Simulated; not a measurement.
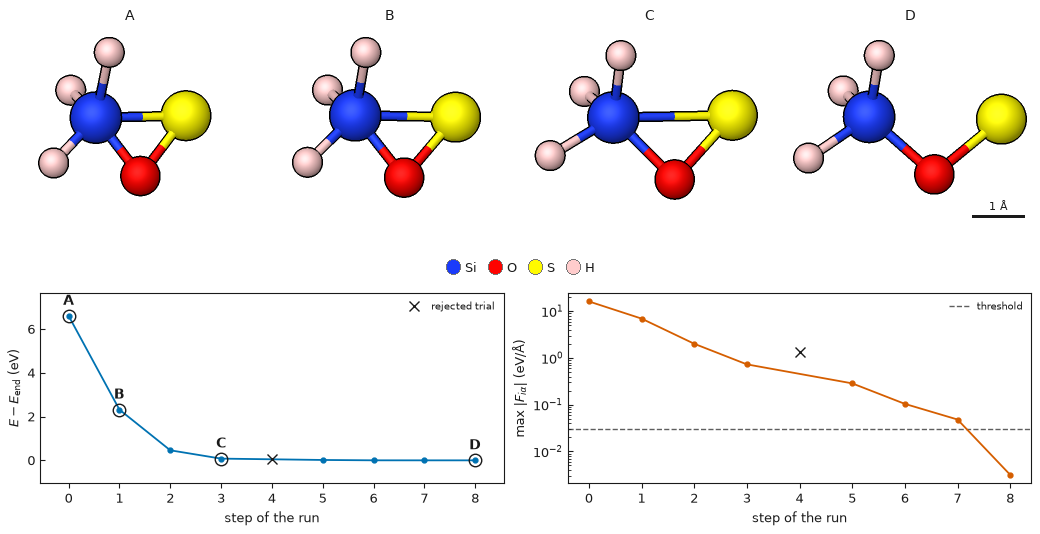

Frames of a relaxation of SiH3SO (charge −1), marked on the history of the run. A ball-and-stick model, seen from a free direction.

It is one of the separated reactants of a reaction.

All numbers below come from RKS PBE-D4/def2-SVPD.

Input file:
```yaml
crystal:
  periodic: [false, false, false]
  atoms:
    - {symbol: Si, position_ang: [-0.114571, 0.197779, -0.142523]}
    - {symbol: O, position_ang: [0.922813, -0.706987, -0.481731]}
    - {symbol: S, position_ang: [0.504769, -1.074764, 1.002061]}
    - {symbol: H, position_ang: [-1.616165, -0.348640, 0.030612]}
    - {symbol: H, position_ang: [0.142635, 0.589068, -1.359004]}
    - {symbol: H, position_ang: [0.160520, 1.343543, 0.950584]}
basis:
  gaussian: {orbitals: def2-SVPD}
total_charge: -1
hamiltonian: {xc: pbe, dispersion: d4}
relax: {f_tol: 0.03, max_steps: 250}
```

Launched with:
```bash
dft run in.yaml --threads 2 --pin off --events-out ev --progress --plain --max-ram 4352MiB
```

Question: What happens along the run?

Answer: The atom that moves furthest after the best rigid fit is S3 (0.71 Å). Largest moves by element: S 0.71 Å, H 0.51 Å, O 0.29 Å, Si 0.14 Å. Among the contacts that change: Si1–S3 1.820 → 2.666 Å, Si1–O2 1.418 → 1.677 Å, O2–S3 1.585 → 1.825 Å, Si1–H5 1.303 → 1.534 Å. Bonds break, among them: Si1–S3 (1.82 → 2.67 Å). Bond angles that change, for instance: Si1–O2–S3 74.4° → 99.1°, O2–Si1–H5 79.9° → 103.9°, H4–Si1–H5 112.8° → 105.4°. The energy falls by 6.603 eV in 7 accepted moves (8 points after the start). Largest force component: 16 eV/Å at the start, 0.0032 eV/Å at the end. The line search rejected the trial step at point 4 of the run. From step 0 to 1: S3 moves most (0.19 Å), energy −4.286 eV. From step 1 to 3: H5 moves most (0.37 Å), energy −2.238 eV. From step 3 to 8: S3 moves most (0.19 Å), energy −0.079 eV.

```json
{"step": "0", "E − E(0), eV": "0.0000", "largest force component, eV/Å": "16.2465", "note": ""}
{"step": "1", "E − E(0), eV": "-4.2861", "largest force component, eV/Å": "6.9697", "note": ""}
{"step": "2", "E − E(0), eV": "-6.1435", "largest force component, eV/Å": "2.0159", "note": ""}
{"step": "3", "E − E(0), eV": "-6.5237", "largest force component, eV/Å": "0.7301", "note": ""}
{"step": "4", "E − E(0), eV": "-6.5221", "largest force component, eV/Å": "1.3208", "note": "rejected"}
{"step": "5", "E − E(0), eV": "-6.5856", "largest force component, eV/Å": "0.2861", "note": ""}
{"step": "6", "E − E(0), eV": "-6.6013", "largest force component, eV/Å": "0.1042", "note": ""}
{"step": "7", "E − E(0), eV": "-6.6027", "largest force component, eV/Å": "0.0482", "note": ""}
{"step": "8", "E − E(0), eV": "-6.6030", "largest force component, eV/Å": "0.0032", "note": ""}
```

Timing: the run behind this (6 atoms in its input) needed 16 s of wall time on 2 threads of Arm Neoverse V2. The host was shared with other jobs. The program was a development build.
